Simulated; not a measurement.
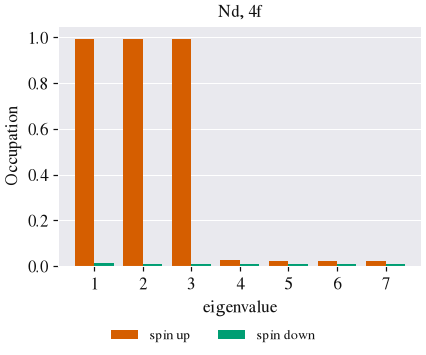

Eigenvalues of the local occupation matrix of the f shell (Löwdin-orthogonalised atomic projectors).

This input was run:

```
crystal:
  lattice:
    - [4.0039544227, 0.0, 0.0]
    - [0.0, 4.0039544227, 0.0]
    - [0.0, 0.0, 4.0039544227]
  atoms:
    - { symbol: Nd, position: [0.0, 0.0, 0.0], spin: 3.0 }
    - { symbol: Co, position: [0.0, 0.5, 0.5], spin: 1.5 }
    - { symbol: Co, position: [0.5, 0.5, 0.0], spin: 1.5 }
    - { symbol: Co, position: [0.5, 0.0, 0.5], spin: 1.5 }
basis:
  ecutwfc: 420
  ecutrho_ratio: 4
kpoints:
  mp_grid: { grid: [4, 4, 4] }
hamiltonian:
  xc: pbe
  hubbard: { sites: [{ species: Nd, l: f, u_eff: 6.0 }] }
scf:
  occupations: { method: gaussian, width: 0.05 }
output:
  forces: true
  stress: true
  eigenvalues: true
  populations: true
  hubbard: { sites: [{ species: Nd, l: f }] }
magnetization:
  spin_polarized: true
```

Launched with:
```bash
dft run input.yaml --threads 2 --pin off --max-ram 2662MiB --backend cpu --events-out ev --progress --plain --runs-dir out
```

**What configuration do these occupations show?**

Counting eigenvalues over 0.6 as filled, Nd has 3 filled f states (f³), 3 up and 0 down; the eigenvalues sum to 3.1.

The run may have settled in a state above the lowest, so this need not be the ground state. The structure was built from a prototype or by substitution, so it need not be a known phase. Some starting moments didn't survive the run. The k mesh is coarse for this system. Spin-orbit coupling is left out, which matters for Nd.

The PBE+U single point behind this (4 atoms in its input) took 14 s of wall time on 2 threads of Arm Neoverse V2, with a peak memory of 0.41 GiB. The host was shared, so the time is rough. The program was a development build.
